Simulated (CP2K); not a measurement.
# CH5AlO2 (SMILES C[Al](O)O) at AM1

Aim: the vertical ionisation energy of CH5AlO2 at AM1, from 2 runs. 

The results are computed with CP2K 2026.2.

7 further runs of the same task are left out: 6 that didn't finish, 1 set aside as unsound or not needed.

**1. The molecule**

CH5AlO2: 9 atoms, total charge 0, spin state singlet. As SMILES, `C[Al](O)O`. The shape is that of a PBE0-D4/def2-TZVP optimisation. This is one conformer, not always the lowest.

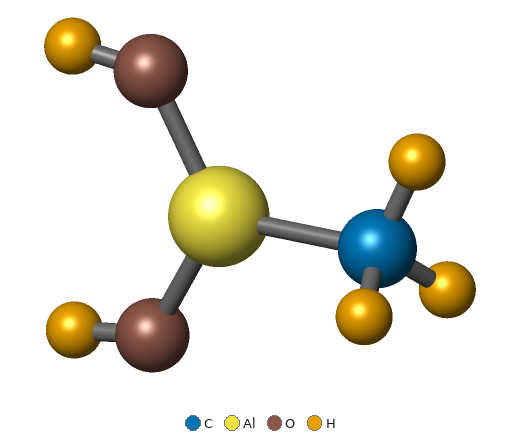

Viewed from a chosen angle; carbon blue, aluminium yellow, oxygen brown, hydrogen amber.

**2. A single-point energy at AM1**

The input, job.inp:

```
&GLOBAL
    PROJECT_NAME job
    RUN_TYPE ENERGY
    PRINT_LEVEL MEDIUM
&END
&FORCE_EVAL
    METHOD QUICKSTEP
    &DFT
        CHARGE 0
        MULTIPLICITY 1
        &QS
            METHOD AM1
            EPS_DEFAULT 1.0E-10
            &SE
                &COULOMB
                    CUTOFF [angstrom] 50
                    RC_RANGE [angstrom] 0
                &END
                &EXCHANGE
                    CUTOFF [angstrom] 50
                    RC_RANGE [angstrom] 0
                &END
            &END
        &END
        &POISSON
            PERIODIC NONE
            POISSON_SOLVER ANALYTIC
        &END
        &SCF
            SCF_GUESS ATOMIC
            EPS_SCF 1.0E-06
            MAX_SCF 80
            ADDED_MOS 2
            &DIAGONALIZATION
                ALGORITHM STANDARD
            &END
            &MIXING
                METHOD DIRECT_P_MIXING
                ALPHA 0.4
            &END
        &END
        &PRINT
            &MOMENTS
                PERIODIC F
                REFERENCE COM
                MAX_MOMENT 1
            &END
            &MO ON
                ENERGIES T
                OCCUPATION_NUMBERS T
                NDIGITS 6
                &EACH
                    QS_SCF 0
                &END
                ADD_LAST NUMERIC
            &END
            &HIRSHFELD OFF
            &END
        &END
    &END
    ! structure
    &SUBSYS
        ! box in angstrom
        &CELL
            ABC [angstrom] 12 14.3 14.4
            PERIODIC NONE
        &END
        &COORD
            C     -0.025110     1.109820    -1.034090
            Al    -0.001290    -0.302910     0.285630
            O      0.957740    -1.672870    -0.006720
            O     -0.933740    -0.131550     1.694140
            H     -0.226970     0.712350    -2.032300
            H     -0.780650     1.863510    -0.803740
            H      0.945840     1.611200    -1.084700
            H      1.048330    -2.422320     0.577320
            H     -0.984140    -0.767250     2.404460
        &END
        &TOPOLOGY
            &CENTER_COORDINATES
            &END
        &END
    &END
&END
```

Launch:

```
$ OMP_NUM_THREADS=1 cp2k.psmp job.inp > job.out
```

Log:

```text
CP2K| version string:                                       CP2K version 2026.2
[...]
 GLOBAL| Method name                                                        CP2K
[...]
 GLOBAL| Run type                                                         ENERGY
[...]
                             - Atoms:                                          9
[...]
                             - Spherical basis functions:                     21
[...]
 Number of electrons:                                                         24
[...]
     1 P_Mix/Diag. 0.40E+00    0.0     0.77105071       -26.8698341566 -2.69E+01
[...]
    16 DIIS/Diag.  0.24E-06    0.0     0.00000087       -32.6944878959 -1.51E-11
  *** SCF run converged in    16 steps ***
  Core-core repulsion energy [eV]:                           1293.33734026441493
  Core Hamiltonian energy [eV]:                             -1472.79297609524406
  Two-electron integral energy [eV]:                        -1420.41324859768815
  Electronic energy [eV]:                                   -2182.99960039408825
  Total energy [eV]:                                         -889.66226012967331
  Atomic reference energy [eV]:                               883.73751441911486
  Heat of formation [kcal/mol]:                              -136.62789267517476
[...]
 SE_DIPOLE| Moment [Debye]         -0.05369975       1.15279944      -1.07317575
 SE_DIPOLE| Derivative [a.u.]       0.00000000       0.00000000       0.00000000
 ENERGY| Total FORCE_EVAL ( QS ) energy [hartree]            -32.694487895929576
[...]
```

Wall time 1.2 s (1 thread of Intel Xeon at 2.70GHz, shared host); peak memory 0.19 GiB.

**3. The doublet cation, same level**

The input, job.inp:

```
&GLOBAL
  PROJECT job
  RUN_TYPE ENERGY
  PRINT_LEVEL MEDIUM
&END GLOBAL
&FORCE_EVAL
  METHOD Quickstep
  &DFT
    CHARGE 1
    MULTIPLICITY 2
    UKS T
    &QS
      METHOD AM1
      EPS_DEFAULT 1.0E-10
      &SE
        &COULOMB
          CUTOFF [angstrom] 50
          RC_RANGE [angstrom] 0
        &END COULOMB
        &EXCHANGE
          CUTOFF [angstrom] 50
          RC_RANGE [angstrom] 0
        &END EXCHANGE
      &END SE
    &END QS
    &POISSON
      PERIODIC NONE
      POISSON_SOLVER ANALYTIC
    &END POISSON
    &SCF
      SCF_GUESS ATOMIC
      EPS_SCF 1.0E-06
      MAX_SCF 80
      ADDED_MOS 2
      &DIAGONALIZATION
        ALGORITHM STANDARD
      &END DIAGONALIZATION
      &MIXING
        METHOD DIRECT_P_MIXING
        ALPHA 0.4
      &END MIXING
    &END SCF
    &PRINT
      &MOMENTS
        PERIODIC F
        REFERENCE COM
        MAX_MOMENT 1
      &END MOMENTS
      &MO ON
        ENERGIES T
        OCCUPATION_NUMBERS T
        NDIGITS 6
        &EACH
          QS_SCF 0
        &END EACH
        ADD_LAST NUMERIC
      &END MO
      &HIRSHFELD OFF
      &END HIRSHFELD
    &END PRINT
  &END DFT
  &SUBSYS
    &CELL
      ABC 12 14.3 14.4
      PERIODIC NONE
    &END CELL
    &COORD
      C     -0.025110     1.109820    -1.034090
      Al    -0.001290    -0.302910     0.285630
      O      0.957740    -1.672870    -0.006720
      O     -0.933740    -0.131550     1.694140
      H     -0.226970     0.712350    -2.032300
      H     -0.780650     1.863510    -0.803740
      H      0.945840     1.611200    -1.084700
      H      1.048330    -2.422320     0.577320
      H     -0.984140    -0.767250     2.404460
    &END COORD
    &TOPOLOGY
      &CENTER_COORDINATES
      &END CENTER_COORDINATES
    &END TOPOLOGY
  &END SUBSYS
&END FORCE_EVAL
```

Launch:

```
$ OMP_NUM_THREADS=1 cp2k.psmp -i job.inp -o job.out
```

Log:

```text
CP2K| version string:                                       CP2K version 2026.2
[...]
 GLOBAL| Method name                                                        CP2K
[...]
 GLOBAL| Run type                                                         ENERGY
[...]
                             - Atoms:                                          9
[...]
                             - Spherical basis functions:                     21
[...]
 Number of electrons:                                                         12
[...]
     1 P_Mix/Diag. 0.40E+00    0.0     0.38258116       -26.3927995125 -2.64E+01
[...]
    18 DIIS/Diag.  0.12E-06    0.0     0.00000072       -32.2991824975 -6.54E-12
  *** SCF run converged in    18 steps ***
  Core-core repulsion energy [eV]:                           1293.33734026441493
  Core Hamiltonian energy [eV]:                             -1452.88736666398586
  Two-electron integral energy [eV]:                        -1438.71085358742766
  Electronic energy [eV]:                                   -2172.24279345769992
  Total energy [eV]:                                         -878.90545319328476
  Atomic reference energy [eV]:                               883.73751441911486
  Heat of formation [kcal/mol]:                               111.42998785349548
[...]
 SE_DIPOLE| Moment [Debye]          0.01359165      -2.53598154       2.37462182
 SE_DIPOLE| Derivative [a.u.]       0.00000000       0.00000000       0.00000000
 ENERGY| Total FORCE_EVAL ( QS ) energy [hartree]            -32.299182497531149
[...]
```

Run time: 1.2 s. Hardware: 1 thread of Intel Xeon at 2.70GHz, shared host; peak memory 0.18 GiB.

**4. Outcome**

Level: AM1.

| quantity | value |
| --- | --- |
| singlet CH5AlO2: total energy | -32.69449 Eh |
| singlet CH5AlO2: dipole moment | 1.58 D |
| singlet CH5AlO2: HOMO energy | -11.24 eV |
| singlet CH5AlO2: LUMO energy | 0.58 eV |
| singlet CH5AlO2: HOMO–LUMO gap | 11.82 eV |
| singlet CH5AlO2: heat of formation | -136.6 kcal/mol |
| doublet cation: total energy | -32.29918 Eh |
| doublet cation: HOMO energy (highest over α and β) | -16.79 eV |
| doublet cation: LUMO energy (lowest over α and β) | -10.31 eV |
| doublet cation: heat of formation | 111.4 kcal/mol |
| vertical ionisation energy (to the doublet cation) | 10.757 eV |

In words: The vertical ionisation energy comes to 10.76 eV (248 kcal/mol).
